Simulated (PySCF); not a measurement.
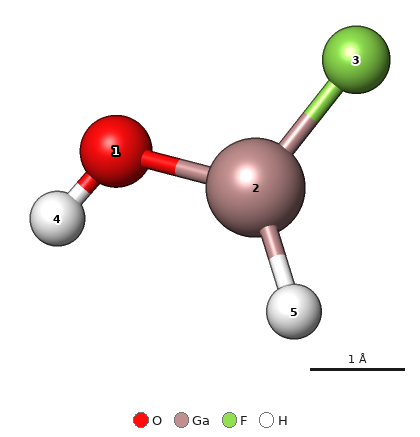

Figure 1. The structure as given in the input (ball-and-stick view, seen at a tilt; atoms are numbered from 1 in the order of the input). Sticks mark near contacts.

Energy and gradient calculation of GaH$_{2}$OF

The run: energy and gradient calculation of GaH$_{2}$OF, SMILES [OH][GaH][F]. Method and program: MP2/pcSseg-1, RHF (PySCF 2.14.0).

The geometry comes from this level: PBE0-D4/def2-TZVP. Figures and captions count atoms from 1; the log counts them from 0 in places.

### The input (input.py)
```python
import pyscf.grad
from pyscf import gto, scf, mp

mol = gto.M(
    atom='mol.xyz',
    max_memory=1860,
    symmetry=True,
    verbose=4,
    spin=0,
    basis='pcsseg-1',
)

myscf = scf.RHF(mol)
myscf.kernel()

pt = mp.MP2(myscf).run()
energy = pt.e_tot
print('Final energy', energy)
grad = pt.Gradients().kernel()
dip = myscf.dip_moment()
pop, q = myscf.mulliken_pop()
```

### File mol.xyz
```
5
FGaH2O
O     -1.130400    -0.588700    -0.283800
Ga     0.383700     0.280500     0.015600
F      0.438300     1.777800    -0.881200
H     -1.210600    -1.420700     0.187200
H      1.569000    -0.122600     0.920900
```

Hardware: 1 thread of Arm Neoverse V1, 24 GiB of memory available, shared host.

Run as:
```bash
OMP_NUM_THREADS=1 python input.py
```

### What the program printed
```
PySCF version 2.14.0

[INPUT] num. atoms = 5
[INPUT] num. electrons = 50
[INPUT] charge = 0
[INPUT] spin (= nelec alpha-beta = 2S) = 0
[INPUT] symmetry True subgroup None
[INPUT] Mole.unit = angstrom
[INPUT] Symbol           X                Y                Z      unit          X                Y                Z       unit  Magmom
[INPUT]  1 O     -1.130400000000  -0.588700000000  -0.283800000000 AA   -2.136146411208  -1.112481769531  -0.536304274152 Bohr   0.0
[INPUT]  2 Ga     0.383700000000   0.280500000000   0.015600000000 AA    0.725087913996   0.530068177940   0.029479727543 Bohr   0.0
[INPUT]  3 F      0.438300000000   1.777800000000  -0.881200000000 AA    0.828266960397   3.359555104252  -1.665226660967 Bohr   0.0
[INPUT]  4 H     -1.210600000000  -1.420700000000   0.187200000000 AA   -2.287702446398  -2.684733905170   0.353756730519 Bohr   0.0
[INPUT]  5 H      1.569000000000  -0.122600000000   0.920900000000 AA    2.964980289443  -0.231680422872   1.740248788112 Bohr   0.0

nuclear repulsion = 198.339104342249
point group symmetry = C1
symmetry origin: [0. 0. 0.]
symmetry axis x: [1. 0. 0.]
symmetry axis y: [0. 1. 0.]
symmetry axis z: [0. 0. 1.]
num. orbitals of irrep A = 85
number of shells = 35
number of NR pGTOs = 158
number of NR cGTOs = 85
basis = pcsseg-1
ecp = {}

******** <class 'pyscf.scf.hf.RHF'> ********
method = RHF
initial guess = minao
damping factor = 0
level_shift factor = 0
DIIS = <class 'pyscf.scf.diis.CDIIS'>
diis_start_cycle = 1
diis_space = 8
diis_damp = 0
SCF conv_tol = 1e-09
SCF conv_tol_grad = None
SCF max_cycles = 50
direct_scf = True
direct_scf_tol = 1e-13
Set gradient conv threshold to 3.16228e-05
Initial guess from minao.
init E= -2097.69275084348
  HOMO = -0.413449974177684  LUMO = 0.00307250407713527  gap/eV = 11.33415
cycle= 1 E= -2098.40465107301  delta_E= -0.712  |g|= 0.862  |ddm|= 2.07
  HOMO = -0.404628522902643  LUMO = 0.0515193284298782  gap/eV = 12.41242
cycle= 2 E= -2098.47749067184  delta_E= -0.0728  |g|= 0.643  |ddm|= 0.712
  HOMO = -0.491671141422801  LUMO = 0.0623901087631957  gap/eV = 15.07677
cycle= 3 E= -2098.53194732946  delta_E= -0.0545  |g|= 0.0409  |ddm|= 0.303
  HOMO = -0.485931535780128  LUMO = 0.0676164617056196  gap/eV = 15.06281
cycle= 4 E= -2098.53267520957  delta_E= -0.000728  |g|= 0.0118  |ddm|= 0.0627
  HOMO = -0.486310335911861  LUMO = 0.0676990299608882  gap/eV = 15.07536
cycle= 5 E= -2098.532723251  delta_E= -4.8e-05  |g|= 0.00518  |ddm|= 0.0169
  HOMO = -0.486403348896307  LUMO = 0.0675822690549383  gap/eV = 15.07472
cycle= 6 E= -2098.53272857156  delta_E= -5.32e-06  |g|= 0.00102  |ddm|= 0.00446
  HOMO = -0.486448017253066  LUMO = 0.067555893324857  gap/eV = 15.07521
cycle= 7 E= -2098.53272912871  delta_E= -5.57e-07  |g|= 0.000291  |ddm|= 0.00169
  HOMO = -0.48641379067628  LUMO = 0.0675715980890999  gap/eV = 15.07471
cycle= 8 E= -2098.53272917509  delta_E= -4.64e-08  |g|= 0.000126  |ddm|= 0.000446
  HOMO = -0.486419717593144  LUMO = 0.0675732577836537  gap/eV = 15.07492
cycle= 9 E= -2098.53272917984  delta_E= -4.75e-09  |g|= 3e-05  |ddm|= 0.000128
  HOMO = -0.486415276717802  LUMO = 0.0675741957508492  gap/eV = 15.07482
cycle= 10 E= -2098.53272918023  delta_E= -3.95e-10  |g|= 4.85e-06  |ddm|= 4.05e-05
  HOMO = -0.486415382821699  LUMO = 0.067573907048053  gap/eV = 15.07482
```

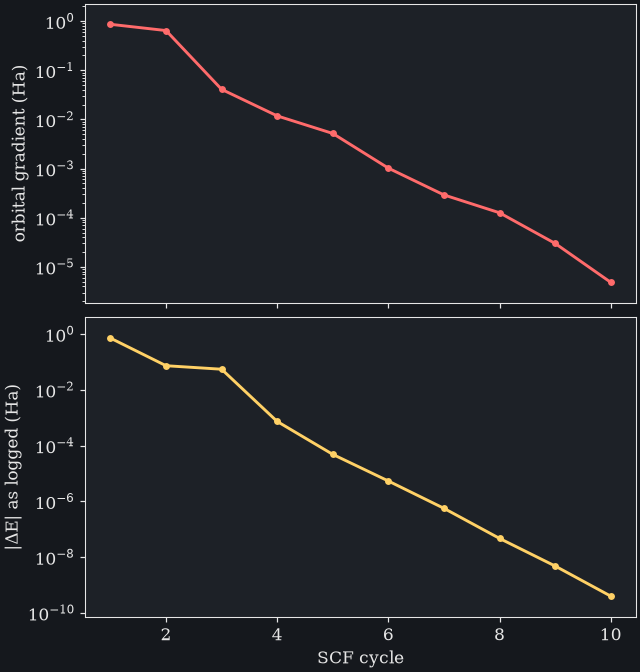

Figure 2. Convergence of the self-consistent field: orbital gradient and size of the energy change against the SCF cycle. The residual falls at every step.

```
Extra cycle  E= -2098.53272918023  delta_E= 7.28e-12  |g|= 2.26e-06  |ddm|= 5.79e-06
converged SCF energy = -2098.53272918023

******** <class 'pyscf.mp.mp2.RMP2'> ********
nocc = 25, nmo = 85
E(RMP2) = -2099.31872823993  E_corr = -0.78599905970053
E(SCS-RMP2) = -2099.27700250361  E_corr = -0.744273323382963
E_corr(same-spin) = -0.229529478758853
E_corr(oppo-spin) = -0.556469580941676
Final energy -2099.3187282399276
--------------- RMP2 gradients ---------------
         x                y                z
0 O    -0.0004038165    -0.0058532401     0.0034007755
1 Ga    -0.0046210069     0.0033326610    -0.0046233337
2 F    -0.0005936062    -0.0036565260     0.0019375023
3 H     0.0014059583     0.0074155129    -0.0038130751
4 H     0.0042124713    -0.0012384077     0.0030981310
----------------------------------------------
Dipole moment(X, Y, Z, Debye):  1.16229, -2.78065,  2.36477
 ** Mulliken pop  **
pop of  0 O 1s            1.99627
pop of  0 O 2s            0.87986
pop of  0 O 3s            0.92254
pop of  0 O 2px           0.24537
pop of  0 O 2py           0.21470
pop of  0 O 2pz           0.25201
pop of  0 O 3px           0.77468
pop of  0 O 3py           0.69562
pop of  0 O 3pz           0.78221
pop of  0 O 4px           0.72096
pop of  0 O 4py           0.54260
pop of  0 O 4pz           0.71913
pop of  0 O 3dxy          0.00096
pop of  0 O 3dyz          0.00362
pop of  0 O 3dz^2         0.00106
pop of  0 O 3dxz          0.00138
pop of  0 O 3dx2-y2       0.00314
pop of  1 Ga 1s           1.99993
pop of  1 Ga 2s           2.00120
pop of  1 Ga 3s           1.99754
pop of  1 Ga 4s           0.59248
pop of  1 Ga 5s           0.14667
pop of  1 Ga 2px          0.73720
pop of  1 Ga 2py          0.73680
pop of  1 Ga 2pz          0.73651
pop of  1 Ga 3px          0.91916
pop of  1 Ga 3py          0.91908
pop of  1 Ga 3pz          0.91902
pop of  1 Ga 4px          0.42112
pop of  1 Ga 4py          0.42109
pop of  1 Ga 4pz          0.42120
pop of  1 Ga 5px          0.99805
pop of  1 Ga 5py          0.99364
pop of  1 Ga 5pz          0.98993
pop of  1 Ga 6px          0.89959
pop of  1 Ga 6py          0.90300
pop of  1 Ga 6pz          0.90640
pop of  1 Ga 7px          0.27245
pop of  1 Ga 7py          0.18811
pop of  1 Ga 7pz          0.17017
pop of  1 Ga 8px          0.11047
pop of  1 Ga 8py          0.05079
pop of  1 Ga 8pz          0.10103
pop of  1 Ga 3dxy         1.81362
pop of  1 Ga 3dyz         1.81001
pop of  1 Ga 3dz^2        1.80820
pop of  1 Ga 3dxz         1.80664
pop of  1 Ga 3dx2-y2      1.81374
pop of  1 Ga 4dxy         0.20672
pop of  1 Ga 4dyz         0.20374
pop of  1 Ga 4dz^2        0.19961
pop of  1 Ga 4dxz         0.20431
pop of  1 Ga 4dx2-y2      0.20691
pop of  1 Ga 5dxy         0.02624
pop of  1 Ga 5dyz         0.01603
pop of  1 Ga 5dz^2        0.01156
pop of  1 Ga 5dxz         0.03511
pop of  1 Ga 5dx2-y2      0.03437
pop of  2 F 1s            1.99649
pop of  2 F 2s            0.93247
pop of  2 F 3s            1.03104
pop of  2 F 2px           0.30759
pop of  2 F 2py           0.28100
pop of  2 F 2pz           0.29525
pop of  2 F 3px           0.88910
pop of  2 F 3py           0.83272
pop of  2 F 3pz           0.86167
pop of  2 F 4px           0.74529
pop of  2 F 4py           0.71238
pop of  2 F 4pz           0.73487
pop of  2 F 3dxy          0.00078
pop of  2 F 3dyz          0.00167
pop of  2 F 3dz^2         0.00068
pop of  2 F 3dxz          0.00029
pop of  2 F 3dx2-y2       0.00122
pop of  3 H 1s            0.66978
pop of  3 H 2s            0.01358
pop of  3 H 2px           0.01181
pop of  3 H 2py           0.02740
pop of  3 H 2pz           0.01687
pop of  4 H 1s            0.73774
pop of  4 H 2s            0.38736
pop of  4 H 2px           0.00315
pop of  4 H 2py           0.00044
pop of  4 H 2pz           0.00182
 ** Mulliken atomic charges  **
charge of    0O =     -0.75610
charge of    1Ga =      1.25056
charge of    2F =     -0.62451
charge of    3H =      0.26055
charge of    4H =     -0.13051
```

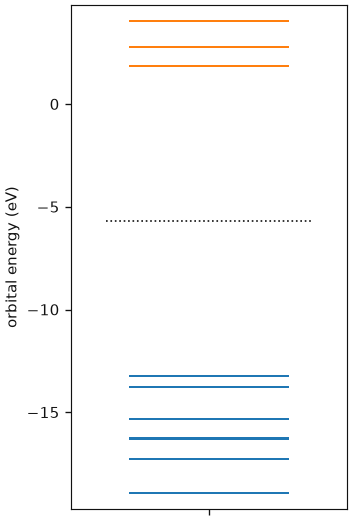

Figure 3. Orbital energies near the frontier (SCF reference); the dotted line parts filled from empty levels, and levels within 0.02 eV of each other stand side by side. Highest filled −13.24 eV, lowest empty 1.84 eV, 15.08 eV apart.

### Results in brief

```tsv
quantity	value
outcome	converged
total energy	−2099.318728 hartree
SCF energy	−2098.532729 hartree
correlation energy	−0.785999 hartree
basis functions	85
largest force	0.435 eV/Å
HOMO of the SCF reference	−13.24 eV
LUMO of the SCF reference	1.84 eV
wall time	10 s
peak memory	0.91 GiB
```
